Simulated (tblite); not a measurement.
# Run report: CH$_{8}$OSi$_{3}$, geometry relaxation (part 2 of 2)

CH$_{8}$OSi$_{3}$, SMILES [SiH3]C[Si]O[SiH3]; GFN2-xTB geometry optimisation, gas phase (tblite 0.8.0). 

Geometry of the input (Å):
```
Si -0.3775  1.1352  0.4051
O  -0.1131  1.8859  1.9642
Si 1.4336  1.9466  2.8242
C  -0.8848  0.2184  -1.1022
Si 0.6032  -0.5315  -1.9149
H  1.2953  1.3429  4.1125
H  1.8349  3.3086  3.0110
H  2.4075  1.2568  2.0985
H  -1.5495  -0.5392  -0.8372
H  -1.3410  0.8509  -1.7751
H  1.6886  -0.5120  -0.9823
H  0.3151  -1.8651  -2.2756
H  0.9410  0.2241  -3.0552
```

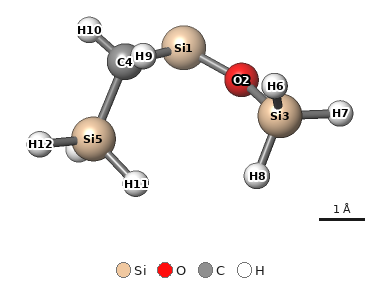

Fig. 1: The geometry at step 95 of the log (ball-and-stick view, seen on its broad side; atoms are numbered from 1 in the order of the input).

Trajectory as extended XYZ, continued
```
13
Properties=species:S:1:pos:R:3:forces:R:3 step=60 energy=-422.52997
Si   -0.5568    2.2065   -0.2802    0.0130  -0.0040   0.0050
O     0.4971    2.1890    0.9735    0.0300   0.0150   0.0240
Si    1.2988    1.6147    2.2521   -0.0270   0.0430  -0.0110
C    -0.8160    0.3366   -0.6037   -0.0250  -0.0280   0.0090
Si    0.7112   -0.3748   -1.4880   -0.0090   0.0030  -0.0360
H     0.3757    0.7449    2.9786   -0.0190  -0.0510   0.0790
H     1.6534    2.8067    3.0201    0.0110  -0.0350  -0.0050
H     2.4695    0.8634    1.7978   -0.0170   0.0350  -0.0450
H    -1.0145   -0.2290    0.3126    0.0550   0.0550  -0.0090
H    -1.6898    0.1981   -1.2460    0.0220  -0.0230  -0.0080
H     1.8827   -0.4842   -0.6145   -0.0580  -0.0090   0.0260
H     0.4041   -1.6974   -2.0459    0.0080   0.0020   0.0230
H     1.0378    0.5470   -2.5835    0.0180  -0.0040  -0.0500
13
Properties=species:S:1:pos:R:3:forces:R:3 step=65 energy=-422.53572
Si   -0.5546    2.2113   -0.2860    0.0000   0.0210  -0.0270
O     0.4850    2.2119    0.9802   -0.0480   0.0060   0.0230
Si    1.2834    1.6178    2.2494   -0.0190  -0.0660   0.1070
C    -0.8038    0.3392   -0.6057   -0.0110   0.0550  -0.0640
Si    0.7111   -0.3786   -1.5006    0.0300  -0.0070   0.0430
H     0.3784    0.7427    3.0070    0.0300   0.0220  -0.0510
H     1.6658    2.7818    3.0429   -0.0020   0.0290  -0.0180
H     2.4398    0.8766    1.7522    0.0220  -0.0140  -0.0260
H    -0.9813   -0.2152    0.3176   -0.0070  -0.0220   0.0520
H    -1.6804    0.1901   -1.2415   -0.0100  -0.0110   0.0380
H     1.8635   -0.4884   -0.6030   -0.0120  -0.0100  -0.0020
H     0.4026   -1.7055   -2.0438    0.0000  -0.0070  -0.0020
H     1.0437    0.5381   -2.5957    0.0280   0.0040  -0.0710
13
Properties=species:S:1:pos:R:3:forces:R:3 step=70 energy=-422.53906
Si   -0.5582    2.2243   -0.2810    0.0150  -0.0040   0.0000
O     0.4522    2.2250    1.0095   -0.0290  -0.0050   0.0090
Si    1.2760    1.6124    2.2566   -0.0030   0.0150  -0.0610
C    -0.7894    0.3503   -0.6060   -0.0020  -0.0090   0.0320
Si    0.7202   -0.3766   -1.5053   -0.0230   0.0280  -0.0410
H     0.3764    0.7325    3.0045    0.0030  -0.0350   0.0180
H     1.6663    2.7776    3.0437    0.0140   0.0070   0.0090
H     2.4227    0.8814    1.7151   -0.0110   0.0060   0.0250
H    -0.9580   -0.2046    0.3224    0.0300   0.0270   0.0000
H    -1.6710    0.1845   -1.2281   -0.0330   0.0220  -0.0210
H     1.8701   -0.5032   -0.6101    0.0240   0.0060   0.0120
H     0.3837   -1.7055   -2.0291    0.0180  -0.0010  -0.0170
H     1.0621    0.5236   -2.6192   -0.0040  -0.0560   0.0340
13
Properties=species:S:1:pos:R:3:forces:R:3 step=75 energy=-422.54074
Si   -0.5543    2.2287   -0.2834    0.0010   0.0070  -0.0090
O     0.4224    2.2265    1.0320   -0.0050   0.0000   0.0030
Si    1.2706    1.6149    2.2621   -0.0040   0.0060   0.0120
C    -0.7859    0.3557   -0.6122   -0.0030   0.0050  -0.0100
Si    0.7188   -0.3802   -1.5126   -0.0010  -0.0190   0.0100
H     0.3915    0.7252    3.0262    0.0110  -0.0070  -0.0060
H     1.6735    2.7799    3.0461   -0.0020  -0.0120  -0.0100
H     2.4123    0.8886    1.7056   -0.0010   0.0020   0.0090
H    -0.9416   -0.1975    0.3185   -0.0180   0.0090   0.0120
H    -1.6750    0.1959   -1.2279    0.0180  -0.0050   0.0150
H     1.8667   -0.5062   -0.6106   -0.0080   0.0140  -0.0170
H     0.3879   -1.7102   -2.0362   -0.0010  -0.0140   0.0000
H     1.0663    0.5002   -2.6345    0.0130   0.0140  -0.0090
13
Properties=species:S:1:pos:R:3:forces:R:3 step=80 energy=-422.54107
Si   -0.5528    2.2325   -0.2873    0.0060  -0.0090  -0.0020
O     0.4162    2.2285    1.0343    0.0000   0.0020   0.0000
Si    1.2676    1.6144    2.2610   -0.0020  -0.0060  -0.0010
C    -0.7846    0.3579   -0.6110    0.0040  -0.0060   0.0020
Si    0.7178   -0.3825   -1.5131   -0.0010   0.0020  -0.0020
H     0.3936    0.7192    3.0235    0.0000  -0.0050   0.0000
H     1.6741    2.7768    3.0450   -0.0040   0.0060   0.0030
H     2.4103    0.8894    1.7055    0.0020   0.0000  -0.0030
H    -0.9415   -0.1894    0.3235    0.0030   0.0080  -0.0010
H    -1.6744    0.1934   -1.2231   -0.0010   0.0050  -0.0070
H     1.8676   -0.5027   -0.6141    0.0010   0.0030  -0.0020
H     0.3881   -1.7139   -2.0361   -0.0020   0.0030   0.0070
H     1.0711    0.4980   -2.6353   -0.0070  -0.0030   0.0050
13
Properties=species:S:1:pos:R:3:forces:R:3 step=85 energy=-422.54114
Si   -0.5504    2.2313   -0.2888    0.0060   0.0080  -0.0030
O     0.4153    2.2276    1.0350    0.0040  -0.0030   0.0010
Si    1.2673    1.6132    2.2614    0.0010   0.0040  -0.0020
C    -0.7840    0.3575   -0.6115   -0.0040   0.0100   0.0020
Si    0.7177   -0.3826   -1.5131    0.0000   0.0020  -0.0010
H     0.3944    0.7157    3.0227    0.0020  -0.0020   0.0000
H     1.6714    2.7778    3.0441   -0.0060  -0.0040   0.0030
H     2.4117    0.8902    1.7061   -0.0020   0.0030  -0.0020
H    -0.9406   -0.1869    0.3245   -0.0040  -0.0060  -0.0030
H    -1.6740    0.1945   -1.2241    0.0010  -0.0020   0.0030
H     1.8685   -0.5003   -0.6157    0.0070   0.0000   0.0040
H     0.3858   -1.7142   -2.0324    0.0010  -0.0070   0.0000
H     1.0700    0.4978   -2.6351   -0.0070  -0.0020  -0.0030
13
Properties=species:S:1:pos:R:3:forces:R:3 step=90 energy=-422.54130
Si   -0.5395    2.2339   -0.2955   -0.0050  -0.0010  -0.0050
O     0.4157    2.2285    1.0358   -0.0020  -0.0010  -0.0070
Si    1.2663    1.6114    2.2612   -0.0040   0.0000   0.0110
C    -0.7835    0.3599   -0.6110    0.0050   0.0010   0.0030
Si    0.7174   -0.3843   -1.5118   -0.0010   0.0010   0.0060
H     0.3981    0.7074    3.0212    0.0010   0.0030  -0.0070
H     1.6624    2.7759    3.0478    0.0020  -0.0060   0.0050
H     2.4112    0.8928    1.7022    0.0080   0.0030   0.0010
H    -0.9419   -0.1815    0.3263    0.0000  -0.0050   0.0010
H    -1.6734    0.1960   -1.2231    0.0000   0.0060  -0.0010
H     1.8722   -0.4950   -0.6170   -0.0090   0.0010  -0.0090
H     0.3872   -1.7190   -2.0262    0.0050   0.0070   0.0080
H     1.0608    0.4957   -2.6370    0.0010  -0.0080  -0.0060
13
Properties=species:S:1:pos:R:3:forces:R:3 step=95 energy=-422.54143
Si   -0.5327    2.2351   -0.3017   -0.0020  -0.0020   0.0120
O     0.4168    2.2272    1.0340    0.0070   0.0020   0.0060
Si    1.2653    1.6099    2.2615    0.0010   0.0010  -0.0220
C    -0.7841    0.3614   -0.6095   -0.0020  -0.0010   0.0010
Si    0.7161   -0.3832   -1.5095   -0.0010   0.0040  -0.0170
H     0.3994    0.7006    3.0160   -0.0080  -0.0060   0.0000
H     1.6559    2.7726    3.0526    0.0030   0.0030   0.0100
H     2.4143    0.8973    1.7019    0.0030   0.0060   0.0060
H    -0.9427   -0.1796    0.3284   -0.0020   0.0060  -0.0090
H    -1.6736    0.1988   -1.2227   -0.0010   0.0000   0.0050
H     1.8745   -0.4894   -0.6211    0.0070   0.0020   0.0110
H     0.3874   -1.7200   -2.0166   -0.0010  -0.0110   0.0000
H     1.0564    0.4910   -2.6404   -0.0030  -0.0060  -0.0030
13
Properties=species:S:1:pos:R:3:forces:R:3 step=100 energy=-422.54182
Si   -0.5175    2.2423   -0.3134   -0.0120   0.0150   0.0070
O     0.4246    2.2354    1.0276    0.0080   0.0090  -0.0120
Si    1.2628    1.6038    2.2536    0.0100  -0.0020   0.0420
C    -0.7819    0.3691   -0.6061    0.0050   0.0000  -0.0110
Si    0.7146   -0.3819   -1.5075    0.0030  -0.0250   0.0140
H     0.3963    0.6754    2.9848   -0.0040  -0.0080  -0.0090
H     1.6316    2.7530    3.0751   -0.0010   0.0070  -0.0020
H     2.4286    0.9130    1.7026   -0.0010   0.0020  -0.0090
H    -0.9398   -0.1628    0.3364    0.0070  -0.0100   0.0050
H    -1.6737    0.2035   -1.2144   -0.0100   0.0050  -0.0080
H     1.8804   -0.4723   -0.6248   -0.0060   0.0210  -0.0100
H     0.3925   -1.7318   -1.9836   -0.0080  -0.0070  -0.0090
H     1.0345    0.4749   -2.6572    0.0070  -0.0070   0.0020
13
Properties=species:S:1:pos:R:3:forces:R:3 step=105 energy=-422.54337
Si   -0.4774    2.2561   -0.3241   -0.0030   0.0070   0.0060
O     0.4506    2.2298    1.0259    0.0350   0.0200   0.0340
Si    1.2680    1.5949    2.2663   -0.0130  -0.0080  -0.0360
C    -0.7801    0.3877   -0.6149   -0.0280   0.0040  -0.0070
Si    0.7031   -0.3952   -1.5126   -0.0190   0.0130   0.0110
H     0.4069    0.6103    2.9292    0.0270  -0.0010   0.0000
H     1.5643    2.7274    3.1401   -0.0120  -0.0050  -0.0120
H     2.4776    0.9743    1.7219   -0.0260   0.0040   0.0220
H    -0.9475   -0.1370    0.3308    0.0080  -0.0060  -0.0170
H    -1.6796    0.2442   -1.2195    0.0320  -0.0170   0.0000
H     1.8896   -0.3981   -0.6532   -0.0010  -0.0030  -0.0090
H     0.3971   -1.7769   -1.9026   -0.0020   0.0120   0.0030
H     0.9804    0.4043   -2.7143    0.0000  -0.0190   0.0060
13
Properties=species:S:1:pos:R:3:forces:R:3 step=110 energy=-422.54455
Si   -0.4539    2.2747   -0.3308   -0.0110  -0.0030  -0.0050
O     0.4693    2.2500    1.0229   -0.0090   0.0200  -0.0270
Si    1.2632    1.5835    2.2597    0.0020   0.0020   0.0200
C    -0.7733    0.4066   -0.6104    0.0120   0.0060   0.0030
Si    0.6971   -0.3987   -1.5068    0.0140   0.0020   0.0000
H     0.4112    0.5561    2.8654    0.0180  -0.0080   0.0090
H     1.5096    2.6919    3.1773   -0.0100   0.0020   0.0070
H     2.4987    1.0115    1.7276    0.0110  -0.0190   0.0000
H    -0.9385   -0.1123    0.3382   -0.0090  -0.0030   0.0080
H    -1.6727    0.2611   -1.2122   -0.0110  -0.0020  -0.0080
H     1.9048   -0.3587   -0.6782   -0.0050   0.0000  -0.0020
H     0.3972   -1.7975   -1.8352   -0.0070   0.0090   0.0030
H     0.9404    0.3535   -2.7445    0.0040  -0.0060  -0.0070
13
Properties=species:S:1:pos:R:3:forces:R:3 step=115 energy=-422.54520
Si   -0.4173    2.2914   -0.3429   -0.0050   0.0060  -0.0010
O     0.4938    2.2553    1.0189    0.0110   0.0000   0.0020
Si    1.2651    1.5727    2.2627    0.0050   0.0000  -0.0150
C    -0.7691    0.4289   -0.6133    0.0020  -0.0080  -0.0010
Si    0.6882   -0.4051   -1.5054   -0.0080   0.0090  -0.0160
H     0.4401    0.4900    2.8055    0.0040  -0.0120   0.0070
H     1.4266    2.6559    3.2272    0.0020   0.0090   0.0100
H     2.5395    1.0624    1.7564   -0.0100   0.0030   0.0030
H    -0.9453   -0.0824    0.3379   -0.0050   0.0050  -0.0100
H    -1.6691    0.2958   -1.2177   -0.0090  -0.0060   0.0030
H     1.9185   -0.2971   -0.7194    0.0140  -0.0030   0.0150
H     0.3996   -1.8235   -1.7460   -0.0050  -0.0020   0.0050
H     0.8825    0.2776   -2.7910    0.0050   0.0000  -0.0020
13
Properties=species:S:1:pos:R:3:forces:R:3 step=120 energy=-422.54534
Si   -0.4180    2.2918   -0.3415   -0.0030   0.0000  -0.0020
O     0.4963    2.2508    1.0184    0.0000   0.0020   0.0020
Si    1.2662    1.5727    2.2652    0.0000   0.0040   0.0020
C    -0.7702    0.4296   -0.6171   -0.0060   0.0040  -0.0010
Si    0.6876   -0.4040   -1.5086    0.0030  -0.0020   0.0090
H     0.4456    0.4871    2.8109    0.0060  -0.0020  -0.0020
H     1.4237    2.6578    3.2295   -0.0020  -0.0010  -0.0010
H     2.5421    1.0668    1.7605    0.0020  -0.0020  -0.0010
H    -0.9468   -0.0824    0.3335    0.0000  -0.0010  -0.0010
H    -1.6715    0.2970   -1.2199    0.0010  -0.0010  -0.0020
H     1.9176   -0.2949   -0.7197   -0.0030  -0.0020  -0.0010
H     0.3971   -1.8233   -1.7414   -0.0010  -0.0040   0.0000
H     0.8836    0.2726   -2.7968    0.0030   0.0040  -0.0020
13
Properties=species:S:1:pos:R:3:forces:R:3 step=121 energy=-422.54535
Si   -0.4185    2.2914   -0.3412   -0.0050   0.0010  -0.0030
O     0.4958    2.2504    1.0186    0.0010   0.0010   0.0030
Si    1.2662    1.5731    2.2656    0.0020   0.0030   0.0010
C    -0.7706    0.4294   -0.6174   -0.0030   0.0030   0.0010
Si    0.6877   -0.4037   -1.5086    0.0010  -0.0010   0.0060
H     0.4464    0.4874    2.8121    0.0050   0.0000  -0.0020
H     1.4247    2.6591    3.2287   -0.0020  -0.0030  -0.0010
H     2.5416    1.0661    1.7607    0.0020  -0.0010   0.0000
H    -0.9473   -0.0831    0.3329    0.0000  -0.0010  -0.0010
H    -1.6718    0.2966   -1.2203    0.0010   0.0000  -0.0040
H     1.9174   -0.2956   -0.7195   -0.0020  -0.0010   0.0020
H     0.3965   -1.8227   -1.7423   -0.0010  -0.0050  -0.0010
H     0.8851    0.2734   -2.7964    0.0020   0.0040  -0.0010
```

Timing: the GFN2-xTB geometry optimisation behind this (13 atoms in its input) took 2.2 s of wall time on one thread of Arm Neoverse V1. The host was shared, so the time is rough.
